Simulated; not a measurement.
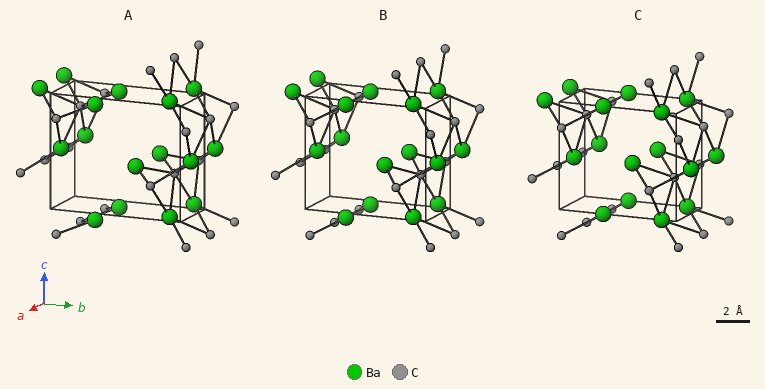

3 geometries from one relaxation of solid Ba₂C (a generated structure, set up in Pmc2_1) (coarse preliminary run), in shuffled order. Style: ball-and-stick. Shown: the cell of the calculation, slightly off an axis.

All numbers below come from DFT PBE, scalar-relativistic, plane waves, PAW. Set-up: plane-wave cutoff 420 eV; k-point mesh 4 × 2 × 4; occupations gaussian; smearing width 0.1 eV; collinear spin; cell and atoms relaxed; force threshold 0.04 eV/Å; at most 70 steps.

Order the frames from highest to lowest energy.

Answer. C, B, A. They are steps 0, 2, 7, at +189 meV per atom, +32.1 meV per atom relative to the last. Over 6 accepted moves (7 points after the start) the energy falls by 189 meV per atom. The largest force component goes from 1.1 to 0.028 eV/Å. The pressure goes from −0.61 to 0.19 GPa. At 1 point the geometry stayed and the basis and grid were re-selected for the new cell (energy shift of 4.2 meV per atom at most each time). The largest moves relative to the cell, 0.49 Å, are those of Ba atoms. By element the largest moves are Ba 0.49 Å, C 0.18 Å. Cell: a 3.829 → 3.677 Å (−4.0 %), b 7.815 → 8.674 Å (+11.0 %), c 6.768 → 7.264 Å (+7.3 %). Volume +14.4 %. Among the contacts that change: Ba–C 2.959 → 2.649 Å, Ba–C 2.959 → 2.982 Å. Among the angles between lasting bonds that change: C–Ba–C 82.6° → 93.9°, C–Ba–C 135.2° → 146.4°, Ba–C–Ba 80.6° → 87.9°. The space group stays Pmc2_1 (No. 26). The run may lie on a higher electronic state than the lowest, so the end point isn't shown to be the ground-state structure.

Limits of the set-up: the k-point mesh is coarse for a cell with partly filled bands.

Timing: the PBE cell relaxation behind this (6 atoms in its input) needed 5.9 min of wall time on one thread of Arm Neoverse V2, with a peak memory of 0.51 GiB. Launch command: `dft run input.yaml --threads 1 --pin off --max-ram 2560MiB --backend cpu --events-out ev --progress --plain --runs-dir out`. The host was shared, and the program was a development build.
